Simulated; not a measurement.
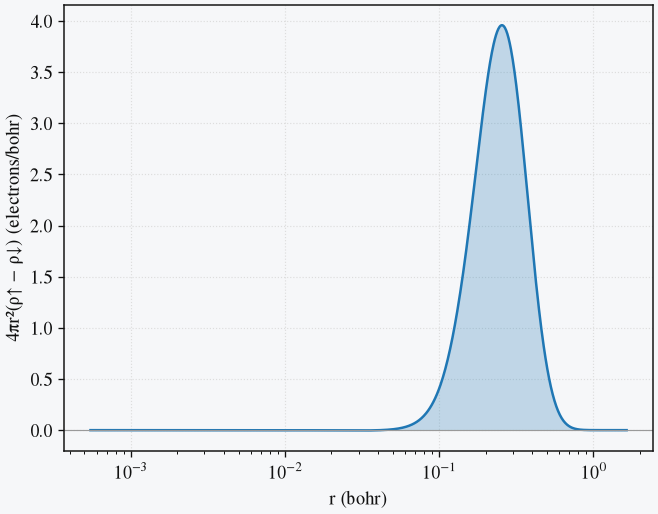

The uranium ion U⁴⁵⁺ in the configuration [Kr] 4d10 4f1 (high spin). Theory: scalar-relativistic Kohn-Sham, SCAN, spin-polarised, spherical densities, finite nucleus (computed with the in-house radial solver).

The plot shows the radial spin density.

Question: What does the plot show?

Answer: The curve integrates to 1 unpaired electron, held by 4f (+1). Its largest value, 3.96 electrons/bohr, lies near r = 0.26 bohr. Regions of the opposite sign are negligible.

Timing: the run behind this needed 0.23 s of wall time on one thread (processor not recorded).
